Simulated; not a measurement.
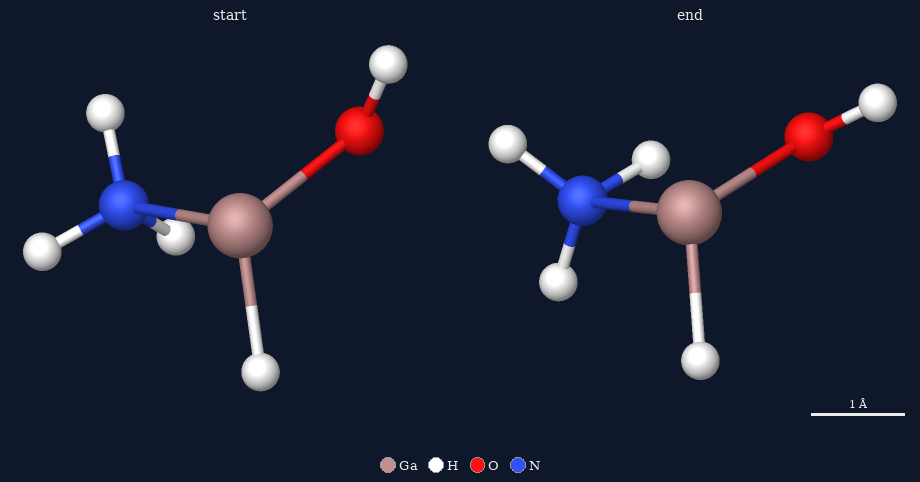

The structure of GaNH$_{5}$O (multiplicity 2) before (left) and after (right) a relaxation, at one scale.

The picture is a ball-and-stick view, seen at a tilt.

The run was meant to prepare an end point of a later path (reaction) calculation, from a guessed geometry; whether the relaxed structure still is that end point isn't judged here.

All numbers below come from an electronic-structure code, UKS B3LYP-D4/def2-SVP.

Input file:
```yaml
crystal:
  periodic: [false, false, false]
  atoms:
    - { symbol: Ga, position_ang: [-0.289122, -0.585958, 0.181447] }
    - { symbol: H, position_ang: [0.866441, -0.694128, 2.695738] }
    - { symbol: O, position_ang: [1.399305, 0.048719, -0.180625] }
    - { symbol: H, position_ang: [1.925428, -0.550045, -0.722756] }
    - { symbol: H, position_ang: [-1.463597, 0.504143, -0.008254] }
    - { symbol: "N", position_ang: [0.047353, -0.16377, 2.341138] }
    - { symbol: H, position_ang: [-0.735343, -0.339764, 2.974007] }
    - { symbol: H, position_ang: [0.290035, 0.8289, 2.409406] }
magnetization:
  spin_polarized: true
  initial_magnetization: 1
basis:
  gaussian: { orbitals: def2-SVP }
hamiltonian:
  xc: b3lyp
  dispersion: d4
relax:
  f_tol: 0.03
  max_steps: 50
```

Command:
```bash
dft run input.yaml --threads 2 --pin off --max-ram 3072MiB --backend cpu --events-out ev --progress --plain --runs-dir out
```

### What changed between the two?

The atom that moves furthest after the best rigid fit is H8 (0.88 Å). Largest moves by element: H 0.88 Å, O 0.23 Å, Ga 0.19 Å, N 0.05 Å. Some distances before and after: Ga1–N6 2.226 → 2.190 Å, Ga1–O3 1.840 → 1.858 Å, H2–N6 1.038 → 1.020 Å, Ga1–H5 1.614 → 1.619 Å. Among the angles between lasting bonds that change: Ga1–N6–H8 106.5° → 95.6°, O3–Ga1–N6 89.2° → 82.4°, Ga1–N6–H2 110.7° → 116.9°. Among other motions, groups turn about Ga1–N6 by about 55°, Ga1–O3 by about 35°. Over 14 accepted moves (15 points after the start) the energy falls by 1.35 kcal/mol. The largest force component goes from 0.52 to 0.014 eV/Å. The line search rejected the trial step at point 8 of the run, counted from 0. The run took 48 s on 2 threads of Arm Neoverse V2, on a shared host, peak memory 0.23 GiB.
